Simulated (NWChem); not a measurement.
Run report: SiF2, single-point calculation (part 1 of 2)

The run: single-point calculation of SiF2. Method and program: HF/def2-SVP, RHF (NWChem 7.3.0).

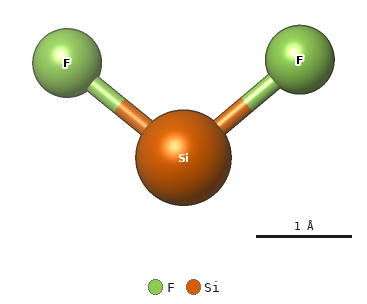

*The structure (ball-and-stick view, seen on its broad side).*

## Input file
```
start mymol
memory 2200 mb
charge 0

geometry units atomic noautosym nocenter noautoz
   F   -2.54842796   2.81393448   8.75742550
   Si  -1.81383472  -0.10777108   8.46907219
   F   -2.33755342  -0.52538166   5.51771682
   bqC     -1.013649     1.080167    -0.885129
   bqC      0.580902    -1.133836    -0.028894
   bqO      2.278065    -0.493974     1.930563
   bqH     -2.233656     0.539328    -2.462105
   bqH      0.184437     2.647317    -1.490975
   bqH     -2.232900     1.753855     0.644038
   bqH      1.761792    -1.807712    -1.582627
   bqH     -0.638349    -2.716670     0.539725
   bqH      1.313360     0.131525     3.335386
end

basis "ao basis" spherical bse
   F library def2-SVP
   Si library def2-SVP
   bqC library C def2-SVP
   bqO library O def2-SVP
   bqH library H def2-SVP
end

scf
   singlet
   rhf
   thresh 1e-08
   maxiter 80
   noprint "final vectors analysis"
end

task scf
```

Machine: 1 thread of Intel Xeon (Sapphire Rapids), 64 GiB of memory available, shared host.

Launched with:
```bash
nwchem mymol.nw > mymol.out
```

## Log
```
Northwest Computational Chemistry Package (NWChem) 7.3.0
             --------------------------------------------------------

           Job information
           ---------------

    nwchem branch   = 7.3.0
    use scalapack   = T
    input           = mymol.nw
    prefix          = mymol.
    data base       = ./mymol.db
    status          = startup
    nproc           =        1

           Memory information
           ------------------

    heap     =     72089596 doubles =      550.0 Mbytes
    stack    =     72089601 doubles =      550.0 Mbytes
    global   =    144179200 doubles =     1100.0 Mbytes (distinct from heap & stack)
    total    =    288358397 doubles =     2200.0 Mbytes
    verify   = yes
    hardfail = no

           Directory information
           ---------------------

  0 permanent = .
  0 scratch   = .

                                NWChem Input Module
                                -------------------

                             Geometry "geometry" -> ""
                             -------------------------

 Output coordinates in a.u. (scale by  1.000000000 to convert to a.u.)

  No.       Tag          Charge          X              Y              Z
 ---- ---------------- ---------- -------------- -------------- --------------
    1 F                    9.0000    -2.54842796     2.81393448     8.75742550
    2 Si                  14.0000    -1.81383472    -0.10777108     8.46907219
    3 F                    9.0000    -2.33755342    -0.52538166     5.51771682
    4 bqC                  0.0000    -1.01364900     1.08016700    -0.88512900
    5 bqC                  0.0000     0.58090200    -1.13383600    -0.02889400
    6 bqO                  0.0000     2.27806500    -0.49397400     1.93056300
    7 bqH                  0.0000    -2.23365600     0.53932800    -2.46210500
    8 bqH                  0.0000     0.18443700     2.64731700    -1.49097500
    9 bqH                  0.0000    -2.23290000     1.75385500     0.64403800
   10 bqH                  0.0000     1.76179200    -1.80771200    -1.58262700
   11 bqH                  0.0000    -0.63834900    -2.71667000     0.53972500
   12 bqH                  0.0000     1.31336000     0.13152500     3.33538600

      Atomic Mass
      -----------

      F                 18.998400
      Si                27.976930

 Effective nuclear repulsion energy (a.u.)     100.6587120509

            Nuclear Dipole moment (a.u.)
            ----------------------------
        X                 Y               Z
 ---------------- ---------------- ----------------
   -69.3675185000    19.0881802600   247.0432915400

            XYZ format geometry
            -------------------
    12
 geometry
 F                    -1.34857010     1.48907011     4.63423033
 Si                   -0.95984007    -0.05703000     4.48164032
 F                    -1.23698009    -0.27802002     2.91985021
 bqC                  -0.53639999     0.57159980    -0.46839013
 bqC                   0.30740012    -0.60000022    -0.01529005
 bqO                   1.20550017    -0.26139980     1.02161002
 bqH                  -1.18199994     0.28540011    -1.30288995
 bqH                   0.09759986     1.40089993    -0.78899005
 bqH                  -1.18159988     0.92810016     0.34081026
 bqH                   0.93230024    -0.95660006    -0.83749020
 bqH                  -0.33779977    -1.43759996     0.28561019
 bqH                   0.69500023     0.06960004     1.76501039

 ==============================================================================
                                internuclear distances
 ------------------------------------------------------------------------------
       center one      |      center two      | atomic units |       a.u.
 ------------------------------------------------------------------------------
    2 Si               |   1 F                |     3.02641  |     3.02641
    3 F                |   2 Si               |     3.02641  |     3.02641
    5 bqC              |   4 bqC              |     2.85964  |     2.85964
    6 bqO              |   4 bqC              |     4.60884  |     4.60884
    6 bqO              |   5 bqC              |     2.67007  |     2.67007
    7 bqH              |   4 bqC              |     2.06586  |     2.06586
    7 bqH              |   5 bqC              |     4.07943  |     4.07943
    7 bqH              |   6 bqO              |     6.38113  |     6.38113
    8 bqH              |   4 bqC              |     2.06359  |     2.06359
    8 bqH              |   5 bqC              |     4.07333  |     4.07333
    8 bqH              |   6 bqO              |     5.09489  |     5.09489
    8 bqH              |   7 bqH              |     3.35170  |     3.35170
    9 bqH              |   4 bqC              |     2.06852  |     2.06852
    9 bqH              |   5 bqC              |     4.08767  |     4.08767
    9 bqH              |   6 bqO              |     5.20160  |     5.20160
    9 bqH              |   7 bqH              |     3.33515  |     3.33515
    9 bqH              |   8 bqH              |     3.34665  |     3.34665
   10 bqH              |   4 bqC              |     4.06564  |     4.06564
   10 bqH              |   5 bqC              |     2.06463  |     2.06463
   10 bqH              |   6 bqO              |     3.78615  |     3.78615
   10 bqH              |   7 bqH              |     4.71653  |     4.71653
   10 bqH              |   8 bqH              |     4.72692  |     4.72692
   10 bqH              |   9 bqH              |     5.79658  |     5.79658
   11 bqH              |   4 bqC              |     4.07272  |     4.07272
   11 bqH              |   5 bqC              |     2.07732  |     2.07732
   11 bqH              |   6 bqO              |     3.92177  |     3.92177
   11 bqH              |   7 bqH              |     4.70718  |     4.70718
   11 bqH              |   8 bqH              |     5.79423  |     5.79423
   11 bqH              |   9 bqH              |     4.74753  |     4.74753
   11 bqH              |  10 bqH              |     3.33035  |     3.33035
   12 bqH              |   2 Si               |     6.01592  |     6.01592
   12 bqH              |   3 F                |     4.30387  |     4.30387
   12 bqH              |   4 bqC              |     4.91199  |     4.91199
   12 bqH              |   5 bqC              |     3.66824  |     3.66824
   12 bqH              |   6 bqO              |     1.81533  |     1.81533
   12 bqH              |   7 bqH              |     6.80871  |     6.80871
   12 bqH              |   8 bqH              |     5.55855  |     5.55855
   12 bqH              |   9 bqH              |     4.73828  |     4.73828
   12 bqH              |  10 bqH              |     5.30552  |     5.30552
   12 bqH              |  11 bqH              |     4.44265  |     4.44265
 ------------------------------------------------------------------------------
                         number of included internuclear distances:         40
 ==============================================================================

 ==============================================================================
                                 internuclear angles
 ------------------------------------------------------------------------------
        center 1       |       center 2       |       center 3       |  degrees
 ------------------------------------------------------------------------------
    1 F                |   2 Si               |   3 F                |   100.61
    1 F                |   2 Si               |  12 bqH              |    99.73
    2 Si               |   3 F                |  12 bqH              |   109.06
    2 Si               |   3 F                |  12 bqH              |   109.06
    4 bqC              |   5 bqC              |   6 bqO              |   112.87
    5 bqC              |   4 bqC              |   7 bqH              |   110.80
    5 bqC              |   4 bqC              |   8 bqH              |   110.62
    5 bqC              |   4 bqC              |   9 bqH              |   111.07
    4 bqC              |   5 bqC              |  10 bqH              |   110.26
    4 bqC              |   5 bqC              |  11 bqH              |   110.16
    4 bqC              |   5 bqC              |  12 bqH              |    96.83
    6 bqO              |   4 bqC              |   7 bqH              |   143.01
    6 bqO              |   4 bqC              |   8 bqH              |    91.38
    6 bqO              |   4 bqC              |   9 bqH              |    94.62
    4 bqC              |  10 bqH              |   6 bqO              |    71.79
    4 bqC              |  11 bqH              |   6 bqO              |    70.38
    4 bqC              |   6 bqO              |  12 bqH              |    88.60
    7 bqH              |   4 bqC              |   8 bqH              |   108.52
    7 bqH              |   4 bqC              |   9 bqH              |   107.55
    7 bqH              |   4 bqC              |  10 bqH              |    94.95
    7 bqH              |   4 bqC              |  11 bqH              |    94.44
    7 bqH              |   4 bqC              |  12 bqH              |   152.26
    8 bqH              |   4 bqC              |   9 bqH              |   108.17
    8 bqH              |   4 bqC              |  10 bqH              |    95.32
    8 bqH              |   4 bqC              |  11 bqH              |   139.22
    8 bqH              |   4 bqC              |  12 bqH              |    97.12
    9 bqH              |   4 bqC              |  10 bqH              |   139.51
    9 bqH              |   4 bqC              |  11 bqH              |    95.70
    4 bqC              |   9 bqH              |  12 bqH              |    82.37
    4 bqC              |  10 bqH              |  11 bqH              |    65.96
   10 bqH              |   4 bqC              |  12 bqH              |    71.75
    4 bqC              |  11 bqH              |  12 bqH              |    70.30
    4 bqC              |   5 bqC              |   6 bqO              |   112.87
    5 bqC              |   4 bqC              |   7 bqH              |   110.80
    5 bqC              |   4 bqC              |   8 bqH              |   110.62
    5 bqC              |   4 bqC              |   9 bqH              |   111.07
    4 bqC              |   5 bqC              |  10 bqH              |   110.26
    4 bqC              |   5 bqC              |  11 bqH              |   110.16
    4 bqC              |   5 bqC              |  12 bqH              |    96.83
    6 bqO              |   5 bqC              |   7 bqH              |   141.08
    6 bqO              |   5 bqC              |   8 bqH              |    95.90
    6 bqO              |   5 bqC              |   9 bqH              |    98.48
    6 bqO              |   5 bqC              |  10 bqH              |   105.48
    6 bqO              |   5 bqC              |  11 bqH              |   110.78
    5 bqC              |   6 bqO              |  12 bqH              |   108.22
    5 bqC              |   8 bqH              |   7 bqH              |    65.82
    5 bqC              |   7 bqH              |   9 bqH              |    66.03
    7 bqH              |   5 bqC              |  10 bqH              |    94.57
    7 bqH              |   5 bqC              |  11 bqH              |    94.06
    7 bqH              |   5 bqC              |  12 bqH              |   122.91
    5 bqC              |   8 bqH              |   9 bqH              |    66.01
    8 bqH              |   5 bqC              |  10 bqH              |    95.08
    8 bqH              |   5 bqC              |  11 bqH              |   138.45
    8 bqH              |   5 bqC              |  12 bqH              |    91.63
    9 bqH              |   5 bqC              |  10 bqH              |   138.43
    9 bqH              |   5 bqC              |  11 bqH              |    95.12
    9 bqH              |   5 bqC              |  12 bqH              |    75.09
   10 bqH              |   5 bqC              |  11 bqH              |   107.04
   10 bqH              |   5 bqC              |  12 bqH              |   133.52
   11 bqH              |   5 bqC              |  12 bqH              |    97.41
    6 bqO              |   5 bqC              |   4 bqC              |   112.87
    6 bqO              |   4 bqC              |   7 bqH              |   143.01
    6 bqO              |   4 bqC              |   8 bqH              |    91.38
    6 bqO              |   4 bqC              |   9 bqH              |    94.62
    6 bqO              |  10 bqH              |   4 bqC              |    71.79
    6 bqO              |  11 bqH              |   4 bqC              |    70.38
    4 bqC              |   6 bqO              |  12 bqH              |    88.60
    6 bqO              |   5 bqC              |   7 bqH              |   141.08
    6 bqO              |   5 bqC              |   8 bqH              |    95.90
    6 bqO              |   5 bqC              |   9 bqH              |    98.48
    6 bqO              |   5 bqC              |  10 bqH              |   105.48
    6 bqO              |   5 bqC              |  11 bqH              |   110.78
    5 bqC              |   6 bqO              |  12 bqH              |   108.22
    6 bqO              |   8 bqH              |   7 bqH              |    95.93
    6 bqO              |   9 bqH              |   7 bqH              |    94.20
    6 bqO              |  10 bqH              |   7 bqH              |    96.65
    6 bqO              |  11 bqH              |   7 bqH              |    94.94
    7 bqH              |   6 bqO              |  12 bqH              |    95.81
    6 bqO              |   8 bqH              |   9 bqH              |    72.77
    6 bqO              |  10 bqH              |   8 bqH              |    72.57
    8 bqH              |   6 bqO              |  11 bqH              |    78.80
    8 bqH              |   6 bqO              |  12 bqH              |    95.10
    9 bqH              |   6 bqO              |  10 bqH              |    78.59
    6 bqO              |  11 bqH              |   9 bqH              |    73.04
    6 bqO              |  12 bqH              |   9 bqH              |    94.37
    6 bqO              |  10 bqH              |  11 bqH              |    66.52
   10 bqH              |   6 bqO              |  12 bqH              |   139.92
   11 bqH              |   6 bqO              |  12 bqH              |    94.27
    7 bqH              |   4 bqC              |   5 bqC              |   110.80
    7 bqH              |   4 bqC              |   6 bqO              |   143.01
    7 bqH              |   4 bqC              |   8 bqH              |   108.52
    7 bqH              |   4 bqC              |   9 bqH              |   107.55
    7 bqH              |   4 bqC              |  10 bqH              |    94.95
    7 bqH              |   4 bqC              |  11 bqH              |    94.44
    7 bqH              |   4 bqC              |  12 bqH              |   152.26
    7 bqH              |   5 bqC              |   6 bqO              |   141.08
    7 bqH              |   8 bqH              |   5 bqC              |    65.82
    5 bqC              |   7 bqH              |   9 bqH              |    66.03
    7 bqH              |   5 bqC              |  10 bqH              |    94.57
    7 bqH              |   5 bqC              |  11 bqH              |    94.06
    7 bqH              |   5 bqC              |  12 bqH              |   122.91
    7 bqH              |   8 bqH              |   6 bqO              |    95.93
    7 bqH              |   9 bqH              |   6 bqO              |    94.20
    7 bqH              |  10 bqH              |   6 bqO              |    96.65
    7 bqH              |  11 bqH              |   6 bqO              |    94.94
    7 bqH              |   6 bqO              |  12 bqH              |    95.81
    7 bqH              |   9 bqH              |   8 bqH              |    60.21
    8 bqH              |   7 bqH              |  10 bqH              |    69.38
    8 bqH              |   7 bqH              |  11 bqH              |    90.33
    7 bqH              |   8 bqH              |  12 bqH              |    96.51
    9 bqH              |   7 bqH              |  10 bqH              |    90.42
    9 bqH              |   7 bqH              |  11 bqH              |    69.99
    7 bqH              |   9 bqH              |  12 bqH              |   113.86
    7 bqH              |  11 bqH              |  10 bqH              |    69.46
    7 bqH              |  10 bqH              |  12 bqH              |    85.37
    7 bqH              |  11 bqH              |  12 bqH              |    96.13
    8 bqH              |   4 bqC              |   5 bqC              |   110.62
    8 bqH              |   4 bqC              |   6 bqO              |    91.38
    8 bqH              |   4 bqC              |   7 bqH              |   108.52
    8 bqH              |   4 bqC              |   9 bqH              |   108.17
    8 bqH              |   4 bqC              |  10 bqH              |    95.32
    8 bqH              |   4 bqC              |  11 bqH              |   139.22
    8 bqH              |   4 bqC              |  12 bqH              |    97.12
    8 bqH              |   5 bqC              |   6 bqO              |    95.90
    5 bqC              |   8 bqH              |   7 bqH              |    65.82
```

Run time: the NWChem run behind this (3 atoms in its input) took 12 s on one thread of Intel Xeon Platinum 8488C (Sapphire Rapids). The machine was shared, so the time is rough.
